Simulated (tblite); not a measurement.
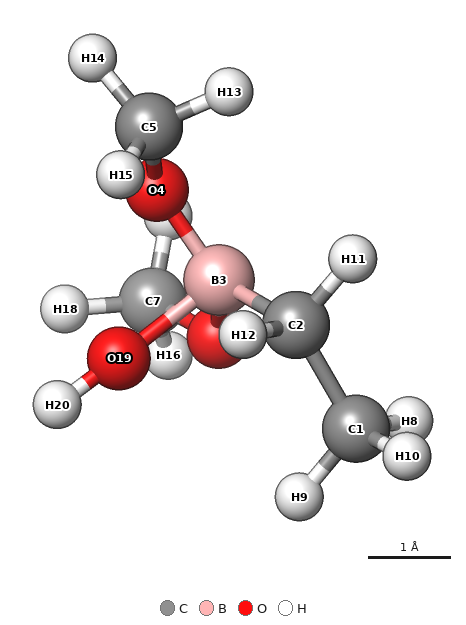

Figure 1. The structure as given in the input (ball-and-stick view, seen at a tilt; atoms are numbered from 1 in the order of the input).

## Geometry relaxation, with input and output: C$_{4}$H$_{12}$BO$_{3}$ (charge −1)

- system: C$_{4}$H$_{12}$BO$_{3}$, charge −1, SMILES CC[B-](O)(OC)OC
- method: GFN2-xTB geometry optimisation, gas phase (tblite 0.8.0)

## The input
```
{"job": {"kind": "relax", "xc": "GFN2-xTB", "basis": "xTB"}, "charge": -1, "multiplicity": 1}
C     -2.138400    -0.680500    -0.898000
C     -0.754500    -1.020900    -0.463400
B      0.118700     0.160300     0.147100
O      1.366700     0.039900     0.619200
C      2.030800    -1.211800     0.688100
O     -0.444900     1.415400     0.155900
C      0.274400     2.519900     0.675900
H     -2.129900     0.113600    -1.664500
H     -2.743200    -0.283000    -0.060200
H     -2.697900    -1.549800    -1.295000
H     -0.178700    -1.476900    -1.284900
H     -0.783100    -1.841700     0.317400
H      2.168500    -1.623000    -0.317400
H      3.029700    -1.055300     1.123600
H      1.478900    -1.933600     1.282000
H     -0.332100     3.420400     0.533800
H      1.256300     2.638800     0.203300
H      0.439400     2.390800     1.766800
O     -0.519000     0.106600     1.599400
H     -0.886400     0.062400     2.486400
```

The first line tells a small driver script what to run in tblite; the rest is the geometry in Å.

Command:
```bash
OMP_NUM_THREADS=1 python <driver script> task.json out
```

## The program's output
```
step      E/eV     max force
  0    -768.71802    7.187
  1    -770.04013    4.493
  2    -770.83885    2.483
  3    -771.15588    1.207
  4    -771.27335    1.270
  5    -771.52786    1.522
  6    -771.65608    1.659
  7    -771.81180    1.305
  8    -771.95533    1.113
  9    -772.01319    1.141
 10    -772.09699    0.903
 11    -772.14391    0.895
 12    -772.20920    0.596
 13    -772.26039    0.472
 14    -772.29194    0.385
 15    -772.31377    0.484
 16    -772.33162    0.369
 17    -772.34508    0.520
 18    -772.35666    0.257
 19    -772.36459    0.161
 20    -772.36951    0.173
 21    -772.37347    0.155
 22    -772.37743    0.177
 23    -772.38032    0.109
 24    -772.38236    0.106
 25    -772.38407    0.111
 26    -772.38608    0.145
 27    -772.38854    0.158
 28    -772.39118    0.159
 29    -772.39342    0.128
 30    -772.39506    0.090
 31    -772.39641    0.094
 32    -772.39791    0.101
 33    -772.39968    0.116
 34    -772.40172    0.150
 35    -772.40423    0.204
 36    -772.40769    0.238
 37    -772.41225    0.235
 38    -772.41739    0.179
 39    -772.42224    0.142
 40    -772.42621    0.159
 41    -772.42323    0.715
 42    -772.43196    0.212
 43    -772.43452    0.174
 44    -772.44014    0.293
 45    -772.44153    0.080
 46    -772.44255    0.073
 47    -772.44444    0.054
 48    -772.44480    0.052
 49    -772.44546    0.063
 50    -772.44588    0.062
 51    -772.44645    0.051
 52    -772.44697    0.055
 53    -772.44747    0.052
 54    -772.44786    0.054
 55    -772.44817    0.057
 56    -772.44846    0.092
 57    -772.44878    0.077
 58    -772.44924    0.074
 59    -772.44988    0.066
 60    -772.45068    0.063
 61    -772.45162    0.067
 62    -772.45245    0.062
 63    -772.45307    0.049
 64    -772.45349    0.041
 65    -772.45378    0.035
 66    -772.45398    0.027
 67    -772.45413    0.028
 68    -772.45430    0.036
 69    -772.45453    0.049
 70    -772.45487    0.049
 71    -772.45530    0.057
 72    -772.45575    0.060
 73    -772.45620    0.060
 74    -772.45679    0.067
 75    -772.45770    0.099
 76    -772.45890    0.108
 77    -772.46011    0.115
 78    -772.46112    0.073
 79    -772.46201    0.059
 80    -772.46264    0.065
 81    -772.46353    0.075
 82    -772.46440    0.056
 83    -772.46505    0.047
 84    -772.46549    0.045
 85    -772.46570    0.055
 86    -772.46596    0.049
 87    -772.46619    0.037
 88    -772.46651    0.029
 89    -772.46668    0.036
 90    -772.46688    0.044
 91    -772.46702    0.046
 92    -772.46722    0.046
 93    -772.46747    0.040
 94    -772.46773    0.042
 95    -772.46783    0.052
 96    -772.46814    0.035
 97    -772.46832    0.035
 98    -772.46866    0.032
 99    -772.46886    0.032
100    -772.46912    0.033
101    -772.46925    0.032
102    -772.46941    0.031
103    -772.46955    0.031
104    -772.46978    0.038
105    -772.47006    0.046
106    -772.47044    0.050
107    -772.47090    0.049
108    -772.47140    0.051
109    -772.47185    0.040
110    -772.47221    0.040
111    -772.47250    0.043
112    -772.47276    0.035
113    -772.47299    0.033
114    -772.47326    0.036
115    -772.47345    0.038
116    -772.47380    0.034
117    -772.47405    0.032
118    -772.47425    0.027
119    -772.47440    0.029
120    -772.47454    0.026
121    -772.47468    0.023
122    -772.47478    0.022
123    -772.47485    0.022
124    -772.47492    0.031
125    -772.47502    0.025
126    -772.47513    0.032
127    -772.47526    0.033
128    -772.47537    0.022
129    -772.47546    0.024
130    -772.47555    0.022
131    -772.47567    0.029
132    -772.47578    0.030
133    -772.47587    0.024
134    -772.47593    0.020
135    -772.47601    0.018
136    -772.47609    0.020
137    -772.47619    0.019
138    -772.47626    0.019
139    -772.47631    0.017
140    -772.47634    0.012
141    -772.47637    0.015
142    -772.47640    0.012
143    -772.47642    0.012
144    -772.47644    0.014
145    -772.47647    0.016
146    -772.47651    0.016
147    -772.47656    0.020
148    -772.47663    0.023
149    -772.47671    0.019
150    -772.47677    0.014
151    -772.47680    0.010
152    -772.47682    0.010
```

## Trajectory as extended XYZ (Å, eV, eV/Å), 5 of the 153 frames kept, from step=0 to step=152
```
20
Properties=species:S:1:pos:R:3:forces:R:3 step=0 energy=-768.71802
C    -2.1384   -0.6805   -0.8980   -1.3160   0.4740  -0.2270
C    -0.7545   -1.0209   -0.4634    0.9710  -1.8950  -0.6380
B     0.1187    0.1603    0.1471   -3.3010  -0.6200   3.5510
O     1.3667    0.0399    0.6192    5.2730  -1.0950  -0.9570
C     2.0308   -1.2118    0.6881   -0.0760   1.1410  -0.3890
O    -0.4449    1.4154    0.1559    0.6800   5.4880  -4.5900
C     0.2744    2.5199    0.6759   -0.4660  -0.7850   0.0640
H    -2.1299    0.1136   -1.6645    0.0560  -0.3510   0.2140
H    -2.7432   -0.2830   -0.0602    0.5520  -0.1720  -0.2670
H    -2.6979   -1.5498   -1.2950    0.2190   0.1650  -0.0230
H    -0.1787   -1.4769   -1.2849   -0.2540  -0.1770  -0.4850
H    -0.7831   -1.8417    0.3174   -0.1050   0.8400  -0.7000
H     2.1685   -1.6230   -0.3174    0.0080  -0.1720  -0.1620
H     3.0297   -1.0553    1.1236   -0.1920   0.0430   0.0520
H     1.4789   -1.9336    1.2820   -0.2130  -0.0890   0.2220
H    -0.3321    3.4204    0.5338   -0.0020   0.0340  -0.1340
H     1.2563    2.6388    0.2033    0.0040   0.0250  -0.0900
H     0.4394    2.3908    1.7668   -0.0180  -0.1300  -0.3080
O    -0.5190    0.1066    1.5994   -1.8170  -2.0220   4.7680
H    -0.8864    0.0624    2.4864   -0.0050  -0.7010   0.0980
20
Properties=species:S:1:pos:R:3:forces:R:3 step=38 energy=-772.41739
C    -2.1712   -0.6808   -0.9308   -0.0280   0.0020  -0.0180
C    -0.7597   -1.0470   -0.4824   -0.0670  -0.0320  -0.0630
B    -0.0967    0.0506    0.5503   -0.1190   0.0770  -0.0620
O     1.4252    0.0396    0.5245    0.0690  -0.0430   0.0650
C     2.0249   -1.1837    0.7019    0.0630  -0.0600   0.0190
O    -0.4903    1.4182    0.1049   -0.0260   0.1470   0.0830
C     0.2328    2.4655    0.6354    0.0310   0.1120   0.0060
H    -2.1369    0.2183   -1.5439    0.0000  -0.0190   0.0730
H    -2.7922   -0.4699   -0.0622    0.0200  -0.0540  -0.0380
H    -2.6371   -1.4848   -1.5171    0.0130   0.0490   0.0490
H    -0.1407   -1.1537   -1.3781    0.0550  -0.0420   0.0260
H    -0.7874   -2.0192    0.0159   -0.0060  -0.0580  -0.0310
H     2.1061   -1.7500   -0.2465   -0.0650  -0.0330   0.0370
H     3.0503   -1.0335    1.0772    0.0040   0.0260   0.0280
H     1.4802   -1.8086    1.4258    0.0280  -0.0070  -0.0290
H    -0.3234    3.3983    0.4370    0.1000  -0.0280   0.0310
H     1.2368    2.5423    0.1790   -0.1150   0.0220   0.0610
H     0.3850    2.3824    1.7316   -0.0450   0.0240  -0.1590
O    -0.5924   -0.2363    1.9249    0.0500   0.0320   0.0550
H    -0.4580    0.5437    2.4680    0.0370  -0.1140  -0.1330
20
Properties=species:S:1:pos:R:3:forces:R:3 step=76 energy=-772.45890
C    -2.2074   -0.6995   -0.8998   -0.0840   0.0410   0.0010
C    -0.7481   -1.0040   -0.5829   -0.0580  -0.0450  -0.0080
B    -0.0878    0.0597    0.4868   -0.0260  -0.0150  -0.0140
O     1.4448    0.0122    0.4561    0.0190   0.0430   0.0030
C     2.0007   -1.2012    0.7938   -0.0080   0.0470  -0.0170
O    -0.4897    1.4443    0.0751    0.0480  -0.0390   0.0230
C     0.2214    2.4950    0.6153   -0.0010  -0.0110   0.0110
H    -2.2960    0.3250   -1.2556    0.0430  -0.0390   0.0200
H    -2.8045   -0.7889    0.0061    0.0280   0.0000  -0.0060
H    -2.6288   -1.3708   -1.6590    0.0570  -0.0240   0.0210
H    -0.1711   -0.9940   -1.5138   -0.0270   0.0070   0.0290
H    -0.6786   -2.0145   -0.1693   -0.0140  -0.0280  -0.0490
H     1.9410   -1.9315   -0.0341   -0.0060  -0.0130   0.0250
H     3.0640   -1.0485    1.0340    0.0240   0.0010   0.0030
H     1.5064   -1.6469    1.6707   -0.0020  -0.0280  -0.0190
H    -0.2253    3.4318    0.2511    0.0310   0.0290   0.0060
H     1.2805    2.4636    0.3196   -0.0030   0.0280   0.0200
H     0.1886    2.5123    1.7219   -0.0050   0.0190  -0.0170
O    -0.5471   -0.2694    1.8610    0.0230   0.1040   0.0180
H    -0.2076    0.4168    2.4386   -0.0400  -0.0770  -0.0510
20
Properties=species:S:1:pos:R:3:forces:R:3 step=114 energy=-772.47326
C    -2.2475   -0.7544   -0.8262    0.0010   0.0120   0.0000
C    -0.7465   -0.9644   -0.6643    0.0040  -0.0020   0.0100
B    -0.0626    0.0824    0.4090    0.0130   0.0150   0.0050
O     1.4718   -0.0162    0.4208    0.0090  -0.0120   0.0010
C     2.0056   -1.2233    0.8069   -0.0050  -0.0030  -0.0040
O    -0.3689    1.4812   -0.0389   -0.0030  -0.0060   0.0060
C     0.2354    2.5139    0.6505   -0.0030  -0.0030   0.0000
H    -2.4367    0.2523   -1.1896    0.0170   0.0080   0.0080
H    -2.7333   -0.8601    0.1412    0.0030  -0.0100  -0.0050
H    -2.6942   -1.4719   -1.5252    0.0050   0.0040   0.0070
H    -0.2624   -0.8551   -1.6394   -0.0120  -0.0020   0.0150
H    -0.5743   -1.9933   -0.3331    0.0080   0.0040  -0.0010
H     1.9475   -1.9862    0.0071    0.0030   0.0280   0.0140
H     3.0696   -1.0739    1.0542   -0.0190  -0.0230   0.0000
H     1.4987   -1.6407    1.6931   -0.0020   0.0230  -0.0270
H     0.0368    3.4528    0.1127    0.0010  -0.0040   0.0010
H     1.3239    2.3784    0.7273   -0.0110  -0.0180  -0.0050
H    -0.1599    2.6309    1.6800   -0.0120  -0.0080  -0.0170
O    -0.5722   -0.2024    1.7714    0.0110   0.0210   0.0080
H    -0.1754    0.4418    2.3582   -0.0080  -0.0240  -0.0150
20
Properties=species:S:1:pos:R:3:forces:R:3 step=152 energy=-772.47682
C    -2.2348   -0.7528   -0.7978   -0.0020   0.0040   0.0020
C    -0.7332   -0.9675   -0.6516   -0.0040   0.0020   0.0010
B    -0.0458    0.0923    0.4046    0.0040  -0.0070  -0.0030
O     1.4898   -0.0147    0.4285   -0.0100   0.0010   0.0010
C     1.9980   -1.2423    0.7835   -0.0020   0.0030   0.0010
O    -0.3453    1.4801   -0.0732    0.0020  -0.0030  -0.0010
C     0.2083    2.5223    0.6437   -0.0030   0.0000   0.0020
H    -2.4201    0.2646   -1.1318    0.0020   0.0030  -0.0020
H    -2.7148   -0.8832    0.1694    0.0030  -0.0020  -0.0020
H    -2.6881   -1.4500   -1.5126    0.0040   0.0010   0.0030
H    -0.2607   -0.8619   -1.6321   -0.0010   0.0010   0.0010
H    -0.5574   -1.9950   -0.3186    0.0020   0.0010   0.0020
H     1.9886   -1.9594   -0.0585    0.0000   0.0000   0.0010
H     3.0443   -1.1165    1.1057    0.0030   0.0010  -0.0010
H     1.4337   -1.6996    1.6115   -0.0020  -0.0010   0.0000
H     0.1026    3.4462    0.0563    0.0000   0.0010  -0.0050
H     1.2756    2.3581    0.8479    0.0000   0.0000   0.0010
H    -0.3019    2.6852    1.6142    0.0010  -0.0020   0.0030
O    -0.5584   -0.1676    1.7707   -0.0020  -0.0070  -0.0010
H    -0.1251    0.4532    2.3558    0.0040   0.0060   0.0000
```

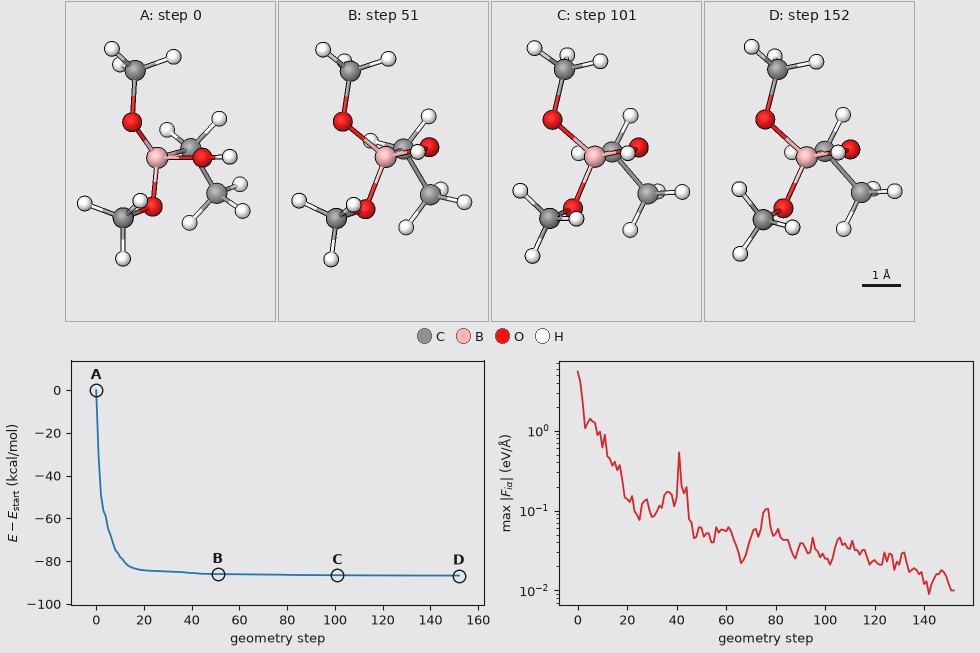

Figure 2. Frames of the relaxation (ball-and-stick view, seen at a tilt) above the curves, on which the letters mark them (steps are counted from 0).

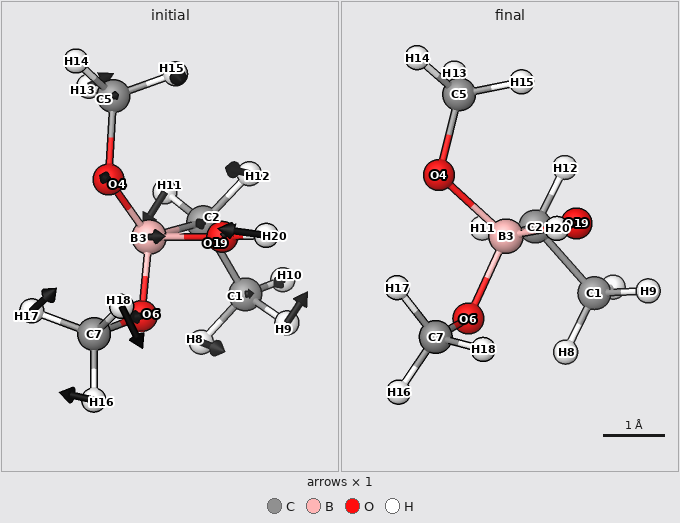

Figure 3. Before (left) and after (right) the relaxation, at one scale (ball-and-stick view, seen at a tilt). The black arrows give the displacements, at true length. After 152 geometry steps the energy has fallen by 86.7 kcal/mol. Largest force component: 5.5 eV/Å at the start, 0.01 eV/Å at the end. The atom that moves furthest after the best rigid fit is H20 (0.86 Å). By element the largest moves are H 0.86 Å, O 0.32 Å, B 0.31 Å, C 0.20 Å. Among the contacts that change: B3–O4 1.340 → 1.540 Å, B3–O6 1.376 → 1.498 Å, B3–O19 1.587 → 1.482 Å, C2–B3 1.591 → 1.647 Å. Among the angles that change: B3–O19–H20 178.6° → 107.1°, O6–B3–O19 82.0° → 112.8°, O4–B3–O19 92.8° → 108.6°. (Atoms are counted from 1 in the order of the input.)

## Summary

```tsv
quantity	value
outcome	converged
total energy	−772.4768 eV
hardware	1 CPU thread, shared host
wall time	1.7 s
peak memory	0.31 GiB
```

Hardware used: one thread of Arm Neoverse V2. The machine was shared with other jobs.
